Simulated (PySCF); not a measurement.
**C₄H₆B (charge +1): NMR shielding calculation**

System: C₄H₆B, charge +1.
Method: GIAO LC-wPBE/pcSseg-1 NMR shielding, non-relativistic, gas phase (PySCF 2.14.0).

The geometry comes from this level: GFN2-xTB. Figures and captions count atoms from 1; the log counts them from 0 in places.

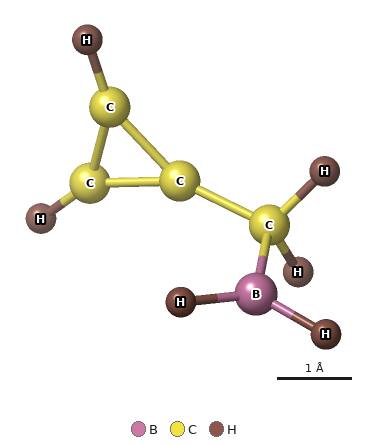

The structure as given in the input (ball-and-stick view, seen at a tilt). Bond lengths as drawn: B–C 1.61 Å, B–H 1.16 Å, C–C 1.36 to 1.41 Å and C–H 1.07 to 1.09 Å.

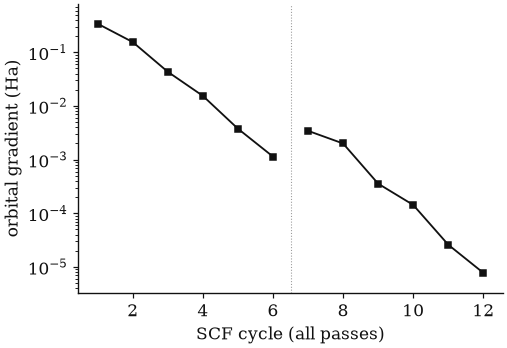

Convergence of the self-consistent field: orbital gradient against the SCF cycle. The dotted line marks the change from a coarse to the final integration grid. The first 6 cycles use a coarse grid, the final grid takes over at cycle 7, and the field converges after 12 cycles in all.

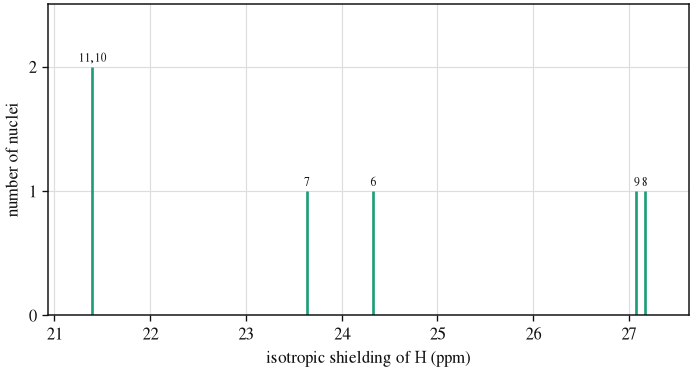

Isotropic shieldings of the hydrogen nuclei in this fixed geometry, labelled by atom number; shielding grows to the right, so chemical shift grows to the left. The least shielded is H11 (21.4 ppm), the most shielded H8 (27.2 ppm).

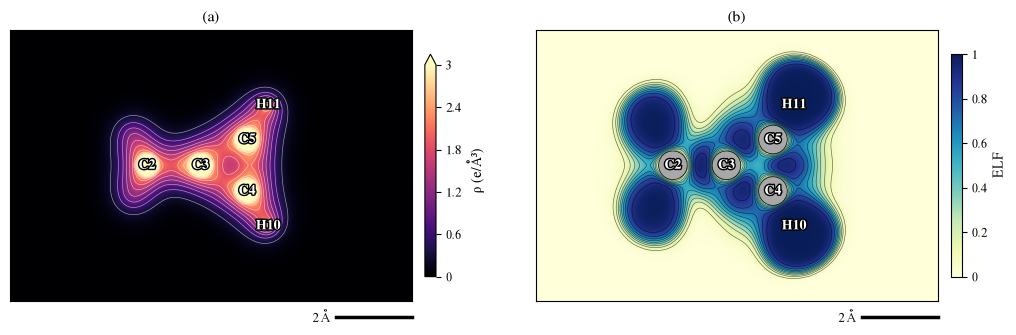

(a) total electron density; (b) ELF on the plane of atoms C3, C4 and H10. Grey discs, where drawn, cover atomic cores. C–C (1.36 Å): ρ is about 2.1 e/Å³ halfway; the ELF peaks at about 0.85 between the atoms; a double or triple bond. C–C (1.40 Å): ρ is about 1.9 e/Å³ halfway; the ELF peaks at about 0.80 between the atoms (localised, shared-pair bonding).

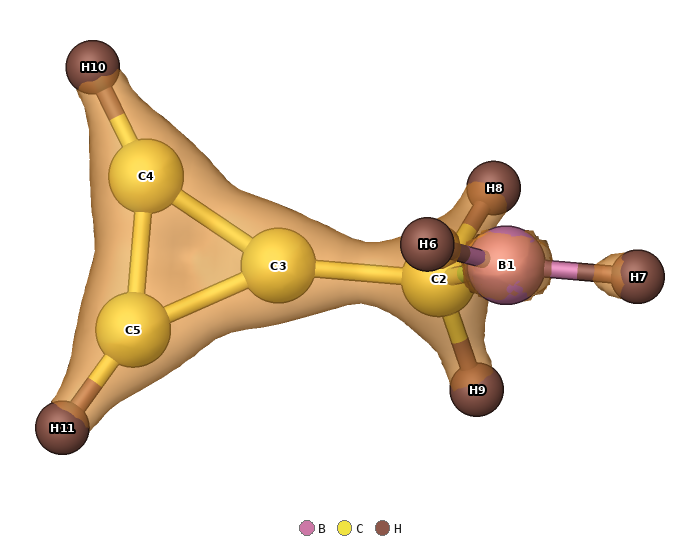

Isosurface of the electron density at 1.5 e/Å³ (orange), seen at a tilt. At this value the surface falls into four separate pieces. It is pinched off along the C–B (1.61 Å) contacts. On the grid the lowest density along these lines, outside the cores, is 2.1 e/Å³ (C–C, 1.36 Å), 1.1 e/Å³ (C–B, 1.61 Å), 2 e/Å³ (C–H, 1.07 Å) and 1.9 e/Å³ (C–C, 1.40 Å).

These pictures come from the run below.

### Input file
```
{"job": {"kind": "nmr", "xc": "LC-wPBE", "basis": "pcSseg-1", "pop": true}, "charge": 1, "multiplicity": 1}
B     -1.689878     0.292744     0.616543
C     -0.785086    -0.261976    -0.593680
C      0.588512    -0.134507    -0.292138
C      1.756119    -0.607998     0.320143
C      1.769921     0.618210    -0.262500
H     -1.211877     0.711113     1.591337
H     -2.838454     0.240413     0.451726
H     -1.087362    -1.304602    -0.723286
H     -1.073344     0.314978    -1.475845
H      2.272375    -1.373470     0.855981
H      2.304496     1.507764    -0.514244
```

The first line tells a small driver script what to run in PySCF; the rest is the geometry in Å.

Command:
```bash
OMP_NUM_THREADS=1 python <driver script> task.json out
```

### Log
```
coarse grid: 9152 points
cycle   1  E = -180.2610565899  dE =  1.310e+00  |g| = 3.402e-01  |ddm| = 2.826e+00
cycle   2  E = -180.3006753240  dE = -3.962e-02  |g| = 1.550e-01  |ddm| = 6.844e-01
cycle   3  E = -180.3064543040  dE = -5.779e-03  |g| = 4.330e-02  |ddm| = 1.785e-01
cycle   4  E = -180.3069595805  dE = -5.053e-04  |g| = 1.542e-02  |ddm| = 7.395e-02
cycle   5  E = -180.3070186023  dE = -5.902e-05  |g| = 3.773e-03  |ddm| = 1.817e-02
cycle   6  E = -180.3070231754  dE = -4.573e-06  |g| = 1.140e-03  |ddm| = 6.189e-03
final grid: 88272 points
cycle   7  E = -180.3408371081  dE = -3.833e-05  |g| = 3.443e-03  |ddm| = 3.539e-02
cycle   8  E = -180.3408392513  dE = -2.143e-06  |g| = 2.001e-03  |ddm| = 4.394e-03
cycle   9  E = -180.3408401747  dE = -9.233e-07  |g| = 3.569e-04  |ddm| = 1.650e-03
cycle  10  E = -180.3408402041  dE = -2.940e-08  |g| = 1.434e-04  |ddm| = 4.270e-04
cycle  11  E = -180.3408402096  dE = -5.485e-09  |g| = 2.601e-05  |ddm| = 1.513e-04
cycle  12  E = -180.3408402098  dE = -2.143e-10  |g| = 7.785e-06  |ddm| = 4.793e-05
converged SCF energy = -180.3408402098

GIAO shielding tensors (ppm)
atom      isotropic    diamagn.    paramagn.     s11        s22        s33       span
  0 B       11.730     191.776    -180.047    -62.313    -35.330    132.832    195.145
  1 C      154.249     254.165     -99.915    140.265    147.561    174.922     34.657
  2 C      -17.732     252.452    -270.184   -190.541    -72.434    209.778    400.319
  3 C        8.102     254.583    -246.481   -115.592    -64.532    204.431    320.022
  4 C        8.050     254.726    -246.677   -115.528    -64.826    204.503    320.031
  5 H       24.328      28.138      -3.811     16.779     27.523     28.681     11.903
  6 H       23.641      27.723      -4.081     17.563     26.426     26.935      9.371
  7 H       27.166      28.062      -0.897     21.712     27.107     32.678     10.965
  8 H       27.079      28.076      -0.997     21.693     27.038     32.505     10.812
  9 H       21.397      30.288      -8.891     18.278     22.170     23.742      5.464
 10 H       21.394      30.301      -8.907     18.276     22.149     23.757      5.481
```

### Results in brief

| quantity | value |
| --- | --- |
| outcome | converged |
| total energy | −180.340840 hartree |
| HOMO | −17.36 eV |
| LUMO | −4.51 eV |
| isotropic shielding, B | 11.7 ppm |
| isotropic shielding, C | −17.7 to 154.2 ppm |
| isotropic shielding, H | 21.4 to 27.2 ppm |
| hardware | 1 CPU thread, shared host |
| wall time | 24 s |
| peak memory | 0.52 GiB |

### Notes

Settings chosen away from the usual ones: LC-wPBE/pcSseg-1.

Hardware: one thread of Arm Neoverse N1. The machine was shared with other jobs.
